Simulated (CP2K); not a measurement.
**CH2BN− (SMILES [BH2-]C#N): AM1**

Aim: the energy change on altering one bond length of CH2BN− at AM1, from 2 runs. 

The results are computed with CP2K 2026.2.

3 further runs of the same task are left out: 3 set aside as unsound or not needed.

### 1 Starting point

CH2BN− has 5 atoms, charge -1, and is taken as a doublet. As SMILES, `[BH2-]C#N`. Geometry: relaxed at GFN2-xTB.

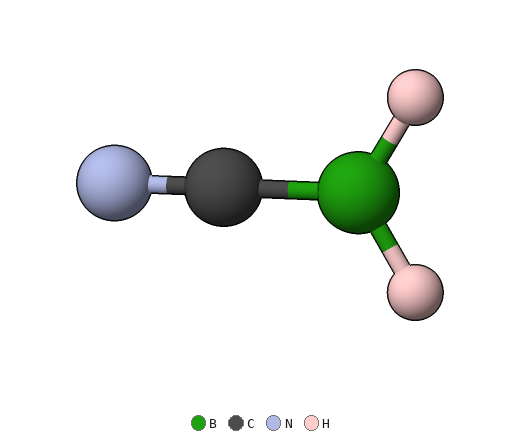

The structure, seen from a chosen angle (boron green, carbon dark grey, nitrogen light blue, hydrogen pink).

### 2 Energy and gradient at AM1

File molecule.xyz:

```xyz
5

B     -0.479260     0.201310    -0.246440
C      0.740110    -0.310900     0.381160
N      1.729380    -0.727540     0.890010
H     -0.889380    -0.271730    -1.280950
H     -1.100840     1.108860     0.256220
```

File run.inp:

```
&force_eval
   method Quickstep
   &dft
      charge -1
      multiplicity 2
      unrestricted_kohn_sham T
      &qs
         method AM1
         eps_default 1.0E-10
         &se
            &coulomb
               cutoff [angstrom] 50
               rc_range [angstrom] 0
            &end coulomb
            &exchange
               cutoff [angstrom] 50
               rc_range [angstrom] 0
            &end exchange
         &end se
      &end qs
      &poisson
         periodic NONE
         poisson_solver ANALYTIC
      &end poisson
      &scf
         scf_guess ATOMIC
         eps_scf 1.0E-06
         max_scf 150
         added_mos 2
         &diagonalization
            algorithm STANDARD
         &end diagonalization
         &mixing
            method DIRECT_P_MIXING
            alpha 0.4
         &end mixing
      &end scf
      &print
         &moments
            periodic F
            reference COM
            max_moment 1
         &end moments
         &mo ON
            energies T
            occupation_numbers T
            ndigits 6
            &each
               qs_scf 0
            &end each
            add_last NUMERIC
         &end mo
         &hirshfeld OFF
         &end hirshfeld
      &end print
   &end dft
   &subsys
      &cell
         abc [angstrom] 12.8 11.8 12.2
         periodic NONE
      &end cell
      &topology
         coord_file_name molecule.xyz
         coord_file_format XYZ
         &center_coordinates
         &end center_coordinates
      &end topology
   &end subsys
   &print
      &forces ON
      &end forces
   &end print
&end force_eval

&global
   project run
   run_type ENERGY_FORCE
   print_level MEDIUM
&end global
```

Command:

```sh
OMP_NUM_THREADS=1 cp2k.psmp -i run.inp > run.out 2>&1
```

What it wrote:

```text
CP2K| version string:                                       CP2K version 2026.2
[...]
 GLOBAL| Method name                                                        CP2K
[...]
 GLOBAL| Run type                                                   ENERGY_FORCE
[...]
                             - Atoms:                                          5
[...]
                             - Spherical basis functions:                     14
[...]
 Number of electrons:                                                          8
[...]
     1 P_Mix/Diag. 0.40E+00    0.0     0.35185887       -11.8280507248 -1.18E+01
[...]
    24 DIIS/Diag.  0.18E-06    0.0     0.00000044       -15.8248451322 -1.40E-12
  *** SCF run converged in    24 steps ***
  Core-core repulsion energy [eV]:                            503.51784150634535
  Core Hamiltonian energy [eV]:                              -692.32305475395196
  Two-electron integral energy [eV]:                         -483.62144423201761
  Electronic energy [eV]:                                    -934.13377686996068
  Total energy [eV]:                                         -430.61593536361534
  Atomic reference energy [eV]:                               432.44751181635445
  Heat of formation [kcal/mol]:                                42.23715974261218
[...]
 SE_DIPOLE| Moment [Debye]         -0.11032684       0.04568099      -0.05611161
 SE_DIPOLE| Derivative [a.u.]       0.00000000       0.00000000       0.00000000
 ENERGY| Total FORCE_EVAL ( QS ) energy [hartree]            -15.824845132228550
 FORCES| Atomic forces [hartree/bohr]
 FORCES|   Atom     x               y               z               |f|
 FORCES|      1 -5.34325124E-03  2.30515214E-03 -2.61480987E-03   6.37975633E-03
 FORCES|      2 -1.34471488E-02  5.63672026E-03 -6.98670359E-03   1.61682545E-02
 FORCES|      3  6.12106104E-03 -2.56209499E-03  3.18028099E-03   7.35839019E-03
 FORCES|      4  5.39373908E-03  3.28795000E-03  9.83975646E-03   1.16928971E-02
 FORCES|      5  7.27559996E-03 -8.66772741E-03 -3.41852399E-03   1.18215972E-02
 FORCES| Sum    -5.55111512E-17  8.32667268E-17  1.24900090E-16
 FORCES| Total atomic force                                       1.60046457E-16
[...]
```

Wall time 1.1 s (1 thread of Intel Xeon Platinum 8488C (Sapphire Rapids), shared host); peak memory 0.19 GiB.

### 3 The distorted shape at the same level

File molecule.xyz:

```xyz
5

B     -0.520267     0.154012    -0.349878
C      0.699103    -0.358198     0.277722
N      1.688373    -0.774838     0.786572
H     -0.889380    -0.271730    -1.280950
H     -1.141847     1.061562     0.152782
```

File run.inp:

```
&GLOBAL
  PROJECT_NAME run
  RUN_TYPE ENERGY_FORCE
  PRINT_LEVEL MEDIUM
&END

&FORCE_EVAL
  METHOD QS
  &DFT
    CHARGE -1
    MULTIPLICITY 2
    UKS T
    &QS
      METHOD AM1
      EPS_DEFAULT 1.0E-10
      &SE
        &COULOMB
          CUTOFF [angstrom] 50
          RC_RANGE [angstrom] 0
        &END
        &EXCHANGE
          CUTOFF [angstrom] 50
          RC_RANGE [angstrom] 0
        &END
      &END
    &END
    &POISSON
      PERIODIC NONE
      POISSON_SOLVER ANALYTIC
    &END
    &SCF
      SCF_GUESS ATOMIC
      EPS_SCF 1.0E-06
      MAX_SCF 150
      ADDED_MOS 2
      &DIAGONALIZATION
        ALGORITHM STANDARD
      &END
      &MIXING
        METHOD DIRECT_P_MIXING
        ALPHA 0.4
      &END
    &END
    &PRINT
      &MOMENTS
        PERIODIC F
        REFERENCE COM
        MAX_MOMENT 1
      &END
      &MO ON
        ENERGIES T
        OCCUPATION_NUMBERS T
        NDIGITS 6
        &EACH
          QS_SCF 0
        &END
        ADD_LAST NUMERIC
      &END
      &HIRSHFELD OFF
      &END
    &END
  &END
  &SUBSYS
    &CELL
      ABC 12.8 11.8 12.1
      PERIODIC NONE
    &END
    &TOPOLOGY
      COORD_FILE_NAME molecule.xyz
      COORD_FILE_FORMAT XYZ
      &CENTER_COORDINATES
      &END
    &END
  &END
  &PRINT
    &FORCES ON
    &END
  &END
&END
```

Command:

```sh
OMP_NUM_THREADS=1 cp2k.psmp -i run.inp > run.out 2>&1
```

What it wrote:

```text
CP2K| version string:                                       CP2K version 2026.2
[...]
 GLOBAL| Method name                                                        CP2K
[...]
 GLOBAL| Run type                                                   ENERGY_FORCE
[...]
                             - Atoms:                                          5
[...]
                             - Spherical basis functions:                     14
[...]
 Number of electrons:                                                          8
[...]
     1 P_Mix/Diag. 0.40E+00    0.0     0.35054173       -11.7804343243 -1.18E+01
[...]
    24 DIIS/Diag.  0.17E-06    0.0     0.00000040       -15.8172987828 -1.28E-12
  *** SCF run converged in    24 steps ***
  Core-core repulsion energy [eV]:                            507.57807294635944
  Core Hamiltonian energy [eV]:                              -693.36656576261635
  Two-electron integral energy [eV]:                         -489.24419187357279
  Electronic energy [eV]:                                    -937.98866169940277
  Total energy [eV]:                                         -430.41058875304327
  Atomic reference energy [eV]:                               432.44751181635445
  Heat of formation [kcal/mol]:                                46.97256545301352
[...]
 SE_DIPOLE| Moment [Debye]         -0.09067287       0.12720911       0.06840761
 SE_DIPOLE| Derivative [a.u.]       0.00000000       0.00000000       0.00000000
 ENERGY| Total FORCE_EVAL ( QS ) energy [hartree]            -15.817298782816264
 FORCES| Atomic forces [hartree/bohr]
 FORCES|   Atom     x               y               z               |f|
 FORCES|      1  2.32422473E-02  3.60801968E-02  7.04988404E-02   8.25352601E-02
 FORCES|      2 -9.91689427E-03  6.14227693E-03 -2.62013854E-03   1.19556465E-02
 FORCES|      3  5.57009802E-03 -2.49678021E-03  2.67963129E-03   6.66635787E-03
 FORCES|      4 -2.67344085E-02 -3.27407642E-02 -6.98815571E-02   8.16707920E-02
 FORCES|      5  7.83895746E-03 -6.98492932E-03 -6.76775983E-04   1.05212413E-02
 FORCES| Sum     0.00000000E+00  1.11022302E-16 -9.71445147E-17
 FORCES| Total atomic force                                       1.47522908E-16
[...]
```

Wall time 1.2 s (1 thread of Intel Xeon Platinum 8488C (Sapphire Rapids), shared host); peak memory 0.19 GiB.

### 4 What came out

At AM1:

| quantity | value |
| --- | --- |
| first shape: total energy | -15.82485 Eh |
| first shape: HOMO energy (highest over α and β) | -0.49 eV |
| first shape: LUMO energy (lowest over α and β) | 7.43 eV |
| first shape: heat of formation at this unrelaxed shape | 42.2 kcal/mol |
| first shape: largest force on an atom | 0.831 eV/Å |
| distorted shape: total energy | -15.81730 Eh |
| distorted shape: HOMO energy (highest over α and β) | -0.48 eV |
| distorted shape: LUMO energy (lowest over α and β) | 7.44 eV |
| distorted shape: heat of formation at this unrelaxed shape | 47.0 kcal/mol |
| distorted shape: largest force on an atom | 4.244 eV/Å |
| energy change with the B1–H4 bond shortened from 1.209 to 1.088 Å | 0.205 eV |

**Reading.** With the B1–H4 bond shortened from 1.209 to 1.088 Å the energy rises by 0.21 eV (19.8 kJ/mol). The first shape isn't relaxed at this level, so the change isn't measured from a minimum. The largest force (first shape) is 0.83 eV/Å: the shape isn't a stationary point for this species at this level.
